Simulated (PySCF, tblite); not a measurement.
# C2H11BN2: geometry, infrared bands and NMR shifts

What infrared bands and NMR shifts should C2H11BN2 (`CN(C)[BH2-][NH3+]`) show?

Computed with tblite 0.8.0 and PySCF 2.14.0, with density-fitted response routines of our own, on a single molecule in the gas phase. Atoms count from 0, in the outputs and in this text.

### Step 1. The starting structure

16 atoms, charge 0, multiplicity 1; geometry from: force field or distance geometry start.

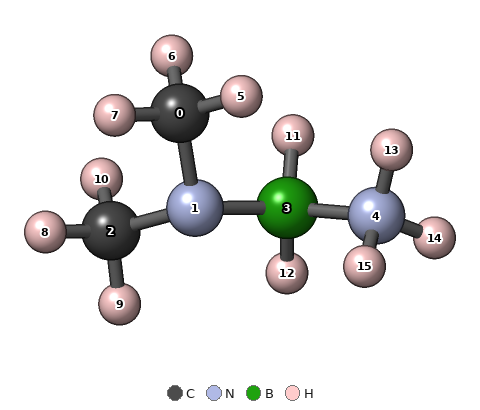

As it starts; carbon dark grey, nitrogen light blue, boron green, hydrogen pink, atoms numbered; sticks join atoms by distance.

### Step 2. Relaxing the molecule with GFN2-xTB

What the job is given:

```
{"job": {"kind": "relax", "xc": "GFN2-xTB", "basis": "xTB"}, "charge": 0, "multiplicity": 1}
C      0.959700     0.061800     1.449300
N      0.337400     0.538600     0.185300
C      1.398100     0.729900    -0.815900
B     -0.725600    -0.470200    -0.327300
N     -2.027600    -0.337900     0.495800
H      0.174900    -0.037700     2.240700
H      1.469400    -0.908900     1.310300
H      1.695200     0.814700     1.822200
H      2.145400     1.463900    -0.454000
H      0.946700     1.158000    -1.744000
H      1.905200    -0.223200    -1.064100
H     -0.323700    -1.602500    -0.235700
H     -0.975900    -0.265300    -1.459000
H     -1.924600    -0.815900     1.408900
H     -2.813800    -0.772100    -0.038400
H     -2.248400     0.675700     0.650800
```

Launch:

```sh
> OMP_NUM_THREADS=1 python probes_run.py task.json out
```

This one command runs all jobs of the session in turn.

Standard output:

```text
step      E/eV     max force
  0    -461.30178    2.226
  1    -461.46378    0.960
  2    -461.50991    0.411
  3    -461.52687    0.324
  4    -461.53793    0.241
  5    -461.54486    0.265
  6    -461.55280    0.219
  7    -461.55867    0.177
  8    -461.56398    0.193
  9    -461.56950    0.182
 10    -461.57685    0.222
 11    -461.58458    0.195
 12    -461.58999    0.162
 13    -461.59342    0.158
 14    -461.59708    0.157
 15    -461.60124    0.178
 16    -461.60476    0.142
 17    -461.60679    0.091
 18    -461.60781    0.063
 19    -461.60868    0.066
 20    -461.60978    0.085
 21    -461.61107    0.123
 22    -461.61255    0.129
 23    -461.61427    0.100
 24    -461.61629    0.124
 25    -461.61834    0.118
 26    -461.62010    0.094
 27    -461.62163    0.091
 28    -461.62318    0.106
 29    -461.62475    0.129
 30    -461.62607    0.095
 31    -461.62694    0.085
 32    -461.62758    0.065
 33    -461.62830    0.087
 34    -461.62922    0.113
 35    -461.63030    0.098
 36    -461.63154    0.094
 37    -461.63310    0.110
 38    -461.63523    0.149
 39    -461.63808    0.160
 40    -461.64123    0.126
 41    -461.64404    0.116
 42    -461.64624    0.117
 43    -461.64791    0.162
 44    -461.65023    0.154
 45    -461.65276    0.135
 46    -461.65571    0.163
 47    -461.65841    0.166
 48    -461.66350    0.191
 49    -461.66916    0.203
 50    -461.66897    0.414
 51    -461.67841    0.167
 52    -461.68408    0.174
 53    -461.68820    0.755
 54    -461.70304    0.201
 55    -461.71429    0.184
 56    -461.70960    0.686
 57    -461.72953    0.146
 58    -461.73439    0.178
 59    -461.73989    0.298
 60    -461.74390    0.220
 61    -461.74824    0.161
 62    -461.75309    0.123
 63    -461.75580    0.134
 64    -461.75841    0.144
 65    -461.76263    0.186
 66    -461.76688    0.178
 67    -461.76963    0.117
 68    -461.77216    0.090
 69    -461.77420    0.096
 70    -461.77569    0.098
 71    -461.77674    0.077
 72    -461.77760    0.065
 73    -461.77819    0.067
 74    -461.77866    0.058
 75    -461.77922    0.059
 76    -461.78011    0.077
 77    -461.78138    0.096
 78    -461.78309    0.085
 79    -461.78468    0.098
 80    -461.78638    0.104
 81    -461.78774    0.164
 82    -461.79046    0.172
 83    -461.79251    0.115
 84    -461.79505    0.156
 85    -461.79660    0.141
 86    -461.79880    0.194
 87    -461.80104    0.087
 88    -461.80247    0.095
 89    -461.80373    0.118
 90    -461.80501    0.101
 91    -461.80666    0.079
 92    -461.80820    0.098
 93    -461.80983    0.117
 94    -461.81239    0.170
 95    -461.81460    0.180
 96    -461.81710    0.310
 97    -461.82211    0.166
 98    -461.82984    0.176
 99    -461.83871    0.220
100    -461.84042    0.507
101    -461.84203    0.381
102    -461.85332    0.541
103    -461.85968    0.196
104    -461.86478    0.207
105    -461.87565    0.305
106    -461.87931    0.233
107    -461.87976    0.360
108    -461.88269    0.428
109    -461.88714    0.191
110    -461.88924    0.098
111    -461.89170    0.125
112    -461.89458    0.199
113    -461.89704    0.133
114    -461.89935    0.141
115    -461.90068    0.275
116    -461.90372    0.206
117    -461.90557    0.191
118    -461.90985    0.122
119    -461.91193    0.105
120    -461.91348    0.110
121    -461.91507    0.117
122    -461.91667    0.096
123    -461.91802    0.089
124    -461.91955    0.081
125    -461.92099    0.097
126    -461.92241    0.103
127    -461.92415    0.097
128    -461.92628    0.108
129    -461.92880    0.137
130    -461.93087    0.129
131    -461.93309    0.135
132    -461.93482    0.132
133    -461.93747    0.135
134    -461.94017    0.159
135    -461.94175    0.160
136    -461.94417    0.130
137    -461.94621    0.093
138    -461.94721    0.104
139    -461.94780    0.060
140    -461.94824    0.036
141    -461.94852    0.033
142    -461.94872    0.041
143    -461.94908    0.051
144    -461.94959    0.062
145    -461.95024    0.050
146    -461.95081    0.046
147    -461.95124    0.062
148    -461.95162    0.054
149    -461.95200    0.074
150    -461.95244    0.071
151    -461.95280    0.065
152    -461.95318    0.052
153    -461.95364    0.055
154    -461.95424    0.052
155    -461.95491    0.073
156    -461.95551    0.092
157    -461.95533    0.174
158    -461.95617    0.050
159    -461.95640    0.030
160    -461.95690    0.046
161    -461.95711    0.037
162    -461.95741    0.037
163    -461.95766    0.033
164    -461.95794    0.056
165    -461.95662    0.279
166    -461.95837    0.065
167    -461.95864    0.051
168    -461.95816    0.283
169    -461.95919    0.048
170    -461.95953    0.047
171    -461.94710    0.763
172    -461.95989    0.047
173    -461.96017    0.046
174    -461.95701    0.448
175    -461.96089    0.045
176    -461.96134    0.031
177    -461.95600    0.482
178    -461.96178    0.026
179    -461.96204    0.022
180    -461.96216    0.136
181    -461.96247    0.031
182    -461.96254    0.035
183    -461.96266    0.040
184    -461.96274    0.028
185    -461.96281    0.019
186    -461.96292    0.034
187    -461.96314    0.065
188    -461.96373    0.114
189    -461.96435    0.177
190    -461.96523    0.121
191    -461.96656    0.080
192    -461.96812    0.270
193    -461.96701    0.467
194    -461.97021    0.149
195    -461.97094    0.147
196    -461.97200    0.167
197    -461.97325    0.116
198    -461.97396    0.092
199    -461.97459    0.103
200    -461.97523    0.093
201    -461.97563    0.092
202    -461.97593    0.038
203    -461.97608    0.067
204    -461.97598    0.103
205    -461.97624    0.021
206    -461.97627    0.028
207    -461.97632    0.021
208    -461.97638    0.018
209    -461.97641    0.018
210    -461.97646    0.015
211    -461.97648    0.012
212    -461.97651    0.013
213    -461.97654    0.014
214    -461.97657    0.022
215    -461.97659    0.016
216    -461.97662    0.023
217    -461.97664    0.016
218    -461.97668    0.010
219    -461.97671    0.012
220    -461.97674    0.013
221    -461.97676    0.011
222    -461.97678    0.008
```

Hardware: 1 thread of Intel Xeon at 2.50GHz, shared host.

Step by step: (not every step is listed)

```
step  energy from step 0 (eV)  largest force (eV/Å)
   0                   0.0000                2.2255
   1                  -0.1620                0.9604
   2                  -0.2081                0.4110
   3                  -0.2251                0.3240
   4                  -0.2362                0.2406
   5                  -0.2431                0.2655
   6                  -0.2510                0.2189
   7                  -0.2569                0.1769
   8                  -0.2622                0.1928
  28                  -0.3214                0.1062
  48                  -0.3617                0.1913
  68                  -0.4704                0.0905
  88                  -0.5007                0.0953
 108                  -0.5809                0.4279
 128                  -0.6245                0.1076
 148                  -0.6498                0.0544
 168                  -0.6564                0.2829
 188                  -0.6619                0.1139
 208                  -0.6746                0.0180
 217                  -0.6749                0.0164
 218                  -0.6749                0.0105
 219                  -0.6749                0.0122
 220                  -0.6750                0.0134
 221                  -0.6750                0.0107
 222                  -0.6750                0.0077
```

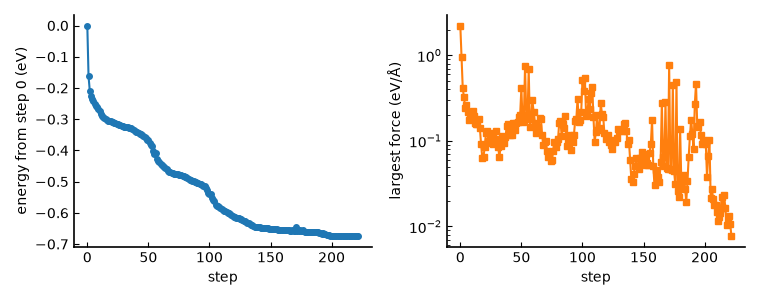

Energy and force, step by step.

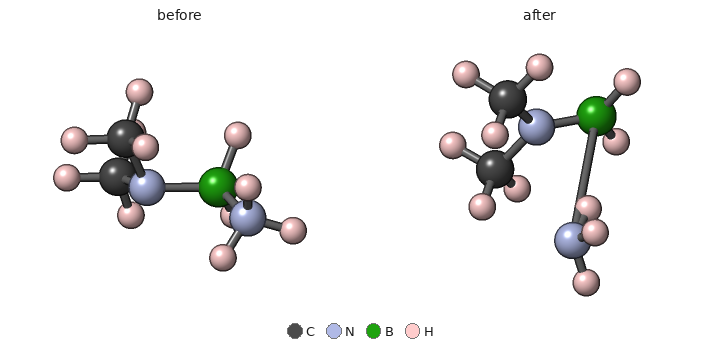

The geometry before (left) and after (right).

Distances of close pairs at the start and the end, largest changes first:

```
  bond  before (Å)  after (Å)  change (Å)
 B3–N4       1.546      3.659      +2.113
 N1–B3       1.553      1.376      -0.177
 C0–N1       1.487      1.446      -0.041
N4–H15       1.049      1.013      -0.036
 C0–H5       1.119      1.086      -0.033
B3–H11       1.205      1.173      -0.032
 C2–H9       1.117      1.087      -0.031
N4–H14       1.045      1.015      -0.030
```

The final coordinates are the input of the step that follows.

### Step 3. Harmonic vibrations with GFN2-xTB

What the job is given:

```
{"job": {"kind": "ir", "xc": "GFN2-xTB", "basis": "xTB"}, "charge": 0, "multiplicity": 1}
C      1.063409    -0.453630     1.290544
N      0.676764    -0.439280    -0.102615
C      1.016841     0.819370    -0.727745
B      0.028196    -1.472320    -0.739189
N     -2.082149     0.988715     0.956458
H      0.813521    -1.412762     1.735342
H      2.140643    -0.287876     1.390766
H      0.541101     0.339295     1.833993
H      0.487201     1.639878    -0.233781
H      0.739847     0.799342    -1.778257
H      2.092445     1.007949    -0.649155
H     -0.231365    -2.446538    -0.139713
H     -0.267885    -1.357925    -1.868299
H     -2.640362     0.572731     1.692594
H     -1.669031     0.230079     0.424253
H     -2.716775     1.481916     0.339583
```

Standard output:

```text
mode    cm-1     km/mol
  1      38.5     10.07
  2      41.5      8.41
  3      70.1     30.90
  4      92.4      0.81
  5     128.0     34.53
  6     186.8     34.35
  7     194.8      9.65
  8     229.3     62.27
  9     364.7      2.48
 10     414.1      1.74
 11     426.0      0.45
 12     500.7      0.00
 13     854.5    117.65
 14     869.0      0.55
 15     897.9     23.24
 16    1053.5      1.80
 17    1093.4      0.03
 18    1106.9      2.21
 19    1143.6      0.71
 20    1192.5    128.36
 21    1211.3    114.77
 22    1222.8     20.54
 23    1408.9      0.00
 24    1416.4      7.27
 25    1471.8     24.89
 26    1474.5      0.04
 27    1484.8      4.63
 28    1485.5     12.13
 29    1530.4     71.92
 30    1593.8     23.41
 31    1594.6     24.78
 32    2600.7    167.95
 33    2621.4    214.27
 34    2934.3     51.39
 35    2938.0     39.71
 36    2956.4     16.08
 37    2963.7     68.62
 38    3048.6     31.50
 39    3050.8     25.57
 40    3411.9      6.18
 41    3458.6      0.35
 42    3470.9      5.60
```

Hardware: 1 thread of Intel Xeon at 2.50GHz, shared host.

Which atoms move in the most intense modes:

```
cm⁻¹  km/mol                                  atoms
 229    62.3                     H14 39 %, H15 12 %
 854   117.7            H11 36 %, H12 36 %, B3 26 %
1192   128.4  H14 28 %, H13 25 %, H15 25 %, N4 15 %
1211   114.8                     H11 30 %, H12 30 %
1530    71.9                       N1 37 %, B3 18 %
2601   167.9                     H11 50 %, H12 45 %
2621   214.3            H12 47 %, H11 42 %, B3 11 %
2964    68.6              H7 52 %, H6 21 %, H8 14 %
```

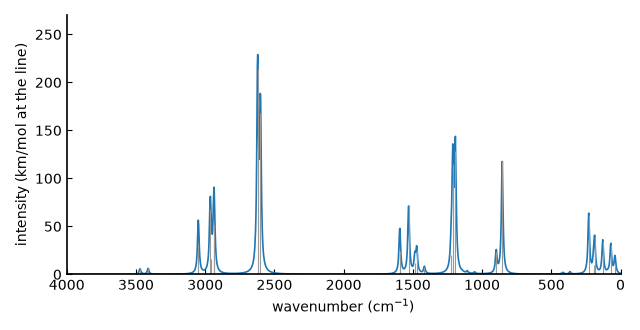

The infrared spectrum from these modes, unscaled. Lines are broadened to a width of 14 cm⁻¹ (Lorentzian).

The optimised geometry no longer has the bonds of the starting formula, so what follows describes that rearranged structure.

### Step 4. Shielding tensors: PBE0/pcSseg-1

Same as in step 3 but for these lines:

```diff
@@ -1,2 +1,2 @@
-{"job": {"kind": "ir", "xc": "GFN2-xTB", "basis": "xTB"}, "charge": 0, "multiplicity": 1}
+{"job": {"kind": "nmr", "xc": "PBE0", "basis": "pcSseg-1"}, "charge": 0, "multiplicity": 1}
 C      1.063409    -0.453630     1.290544
```

With the program's defaults for keys left out, this is: GIAO PBE0/pcSseg-1 NMR shielding, non-relativistic, gas phase.

Standard output:

```text
coarse grid: 12208 points
cycle   1  E = -216.8348653835  dE =  1.517e-01  |g| = 4.431e-01  |ddm| = 3.088e+00
cycle   2  E = -216.8289631236  dE =  5.902e-03  |g| = 4.956e-01  |ddm| = 7.319e-01
cycle   3  E = -216.8825838101  dE = -5.362e-02  |g| = 5.470e-02  |ddm| = 3.868e-01
cycle   4  E = -216.8831792585  dE = -5.954e-04  |g| = 1.937e-02  |ddm| = 5.186e-02
cycle   5  E = -216.8832565689  dE = -7.731e-05  |g| = 7.818e-03  |ddm| = 1.583e-02
cycle   6  E = -216.8832679681  dE = -1.140e-05  |g| = 1.976e-03  |ddm| = 5.702e-03
cycle   7  E = -216.8832689120  dE = -9.439e-07  |g| = 1.832e-04  |ddm| = 1.887e-03
final grid: 114704 points
cycle   8  E = -216.9070176383  dE = -3.989e-05  |g| = 9.549e-03  |ddm| = 2.489e-02
cycle   9  E = -216.9070070476  dE =  1.059e-05  |g| = 1.190e-02  |ddm| = 1.559e-02
cycle  10  E = -216.9070386967  dE = -3.165e-05  |g| = 1.599e-03  |ddm| = 8.651e-03
cycle  11  E = -216.9070392567  dE = -5.600e-07  |g| = 2.723e-04  |ddm| = 1.037e-03
cycle  12  E = -216.9070392697  dE = -1.297e-08  |g| = 9.840e-05  |ddm| = 2.374e-04
cycle  13  E = -216.9070392719  dE = -2.250e-09  |g| = 1.691e-05  |ddm| = 9.660e-05
cycle  14  E = -216.9070392720  dE = -6.344e-11  |g| = 6.042e-06  |ddm| = 1.856e-05
converged SCF energy = -216.9070392720

GIAO shielding tensors (ppm)
atom      isotropic    diamagn.    paramagn.     s11        s22        s33       span
  0 C      139.668     246.839    -107.171    112.526    122.371    184.107     71.581
  1 N      115.044     324.679    -209.635    -27.065    146.123    226.072    253.137
  2 C      139.646     247.602    -107.956    112.397    122.432    184.107     71.710
  3 B       63.794     199.046    -135.252     31.660     52.390    107.333     75.673
  4 N      266.680     314.894     -48.214    229.069    283.378    287.594     58.525
  5 H       28.400      30.611      -2.211     25.163     26.848     33.190      8.027
  6 H       28.860      29.253      -0.393     25.328     26.740     34.513      9.185
  7 H       28.193      30.584      -2.391     24.005     28.246     32.328      8.322
  8 H       28.251      31.109      -2.858     24.092     28.220     32.442      8.350
  9 H       28.374      31.150      -2.776     25.066     26.851     33.205      8.139
 10 H       28.847      29.690      -0.843     25.339     26.707     34.496      9.157
 11 H       27.120      32.491      -5.371     24.550     27.316     29.493      4.943
 12 H       27.123      32.598      -5.475     24.578     27.303     29.487      4.909
 13 H       31.875      30.725       1.150     25.271     27.540     42.814     17.543
 14 H       30.749      34.843      -4.094     22.791     25.467     43.989     21.198
 15 H       31.868      30.971       0.897     25.266     27.448     42.890     17.625
```

Run time: 66 s. Hardware: 1 thread of Intel Xeon at 2.50GHz, shared host; peak memory 0.67 GiB.

Shifts follow as δ = σ(reference) − σ, with reference shieldings (ppm) from runs at the same level and on the same kind of geometry: 1H TMS 31.72, 13C TMS 186.9, 15N NH3 267.7, 11B BF3·OEt2 100.1. The references are single molecules in the gas phase, so shifts against H2O, NH3 or PH3 are not on the usual liquid scales. Each atom is listed at this fixed geometry, with no averaging over motion; a spectrum would average atoms that exchange fast.

```
atoms  σ (ppm)  δ (ppm)
   C2    139.6     47.3
   C0    139.7     47.3
  H11    27.12     4.60
  H12    27.12     4.59
   H7    28.19     3.52
   H8    28.25     3.47
   H9    28.37     3.34
   H5    28.40     3.32
  H10    28.85     2.87
   H6    28.86     2.86
  H14    30.75     0.97
  H15    31.87    -0.15
  H13    31.88    -0.16
   N1    115.0    152.7
   N4    266.7      1.0
   B3     63.8     36.3
```

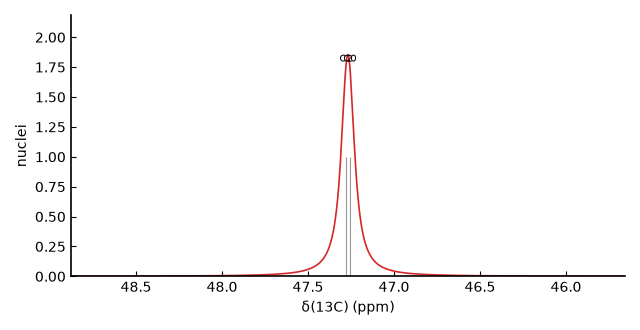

13C lines at the computed shifts, without couplings. Lines are broadened to a width of 0.08 ppm (Lorentzian).

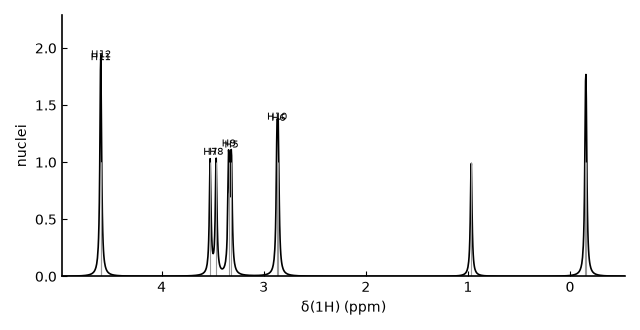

1H lines at the computed shifts, without couplings. Lines are broadened to a width of 0.02 ppm (Lorentzian).

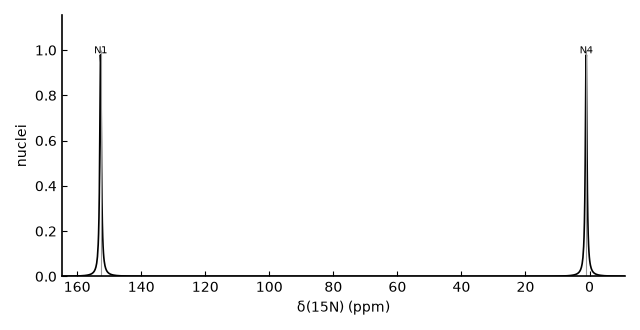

15N lines at the computed shifts, without couplings. Lines are broadened to a width of 0.61 ppm (Lorentzian).

The run also stored atomic charges by several schemes (e):

```
atoms  Mulliken    IAO  Hirshfeld  ESP fit
   C0     -0.08  -0.30      -0.06    -0.30
   N1     -0.63  -0.18      -0.08     0.12
   C2     -0.08  -0.30      -0.06    -0.28
   B3      0.10  -0.08       0.07    -0.06
   N4     -0.49  -0.74      -0.31    -1.03
```

ESP fit charges:

C0 -0.30; N1 0.12; C2 -0.28; B3 -0.06; N4 -1.03; H5 0.12; H6 0.10; H7 0.11; H8 0.11; H9 0.12; H10 0.09; H11 -0.06; H12 -0.06; H13 0.35; H14 0.31; H15 0.35

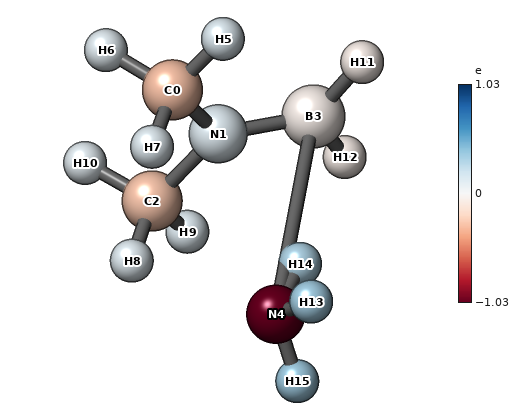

ESP fit charges, as colours on the atoms.

Mayer bond orders: C0–N1 0.94, N1–C2 0.94, N1–B3 1.38, B3–N4 0.00.

Orbitals, density, ELF and potential are computed afterwards from the orbital file.

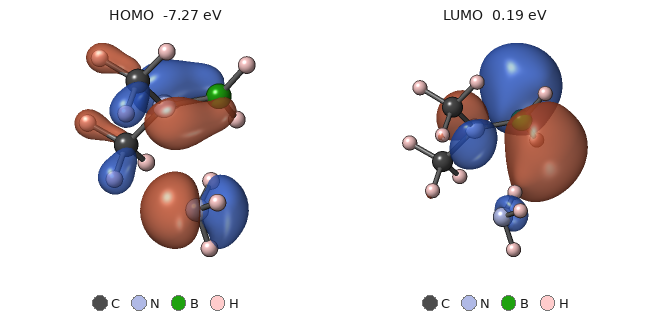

PBE0/pcSseg-1 orbitals near the gap, drawn at the value that encloses 70 % of each; the two colours are the two signs.

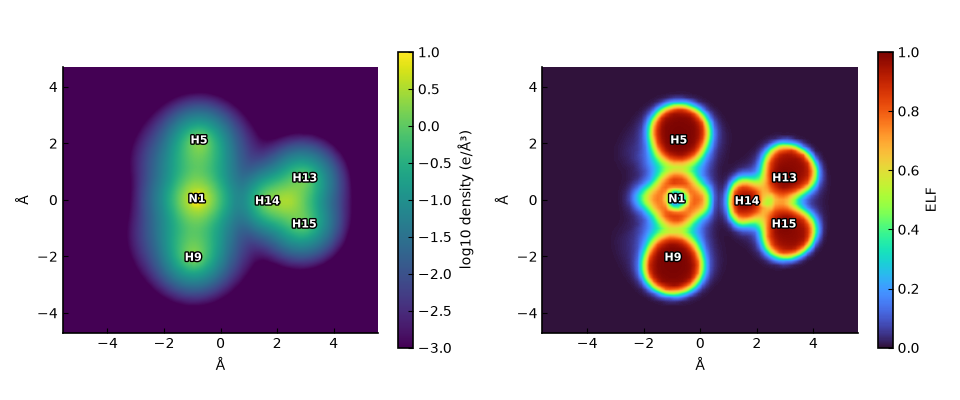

Density (left) and ELF (right) in a plane through or near 6 of the atoms.

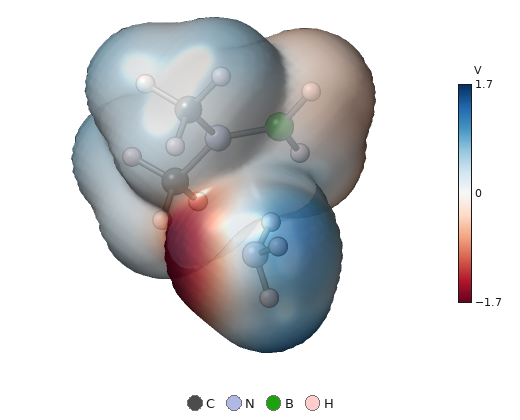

The potential that a unit positive charge feels on the 0.002 e/bohr³ surface, from -1.70 V near N4 to 1.24 V near H15.

### Step 5. Results

| quantity | value |
| --- | --- |
| strongest single infrared mode (GFN2-xTB) | 2621 cm⁻¹, 214 km/mol |
| zero-point energy (GFN2-xTB) | 86.1 kcal/mol |
| 13C shifts against TMS (PBE0/pcSseg-1) | 47.3, 47.3 ppm |
| 1H shifts against TMS (PBE0/pcSseg-1) | 4.60, 4.59, 3.52, 3.47, 3.34, 3.32, 2.87, 2.86, 0.97, -0.15, -0.16 ppm |
| 15N shifts against NH3 (PBE0/pcSseg-1) | 152.7, 1.0 ppm |
| 11B shifts against BF3·OEt2 (PBE0/pcSseg-1) | 36.3 ppm |
| surface potential, least and greatest | -1.70 V and 1.24 V |

What this shows: The optimisation took 222 steps and gained 0.675 eV; among the bonded pairs, B3–N4 changed most, from 1.546 to 3.659 Å. No mode is imaginary among the 42: a minimum at this level. The strongest single mode, at 2621 cm⁻¹, moves mainly H12 and H11. Unscaled tight-binding wavenumbers are off by several per cent, some by more. Its intensities can rank the bands wrongly. The structure rearranged or came apart on optimisation; the results belong to the end geometry, not to the formula as drawn. Shifts at one fixed geometry are not the observed spectrum, which averages over the motion. At PBE0/pcSseg-1: Shielding is most anisotropic at N1 (span 253 ppm, paramagnetic term -210 ppm).
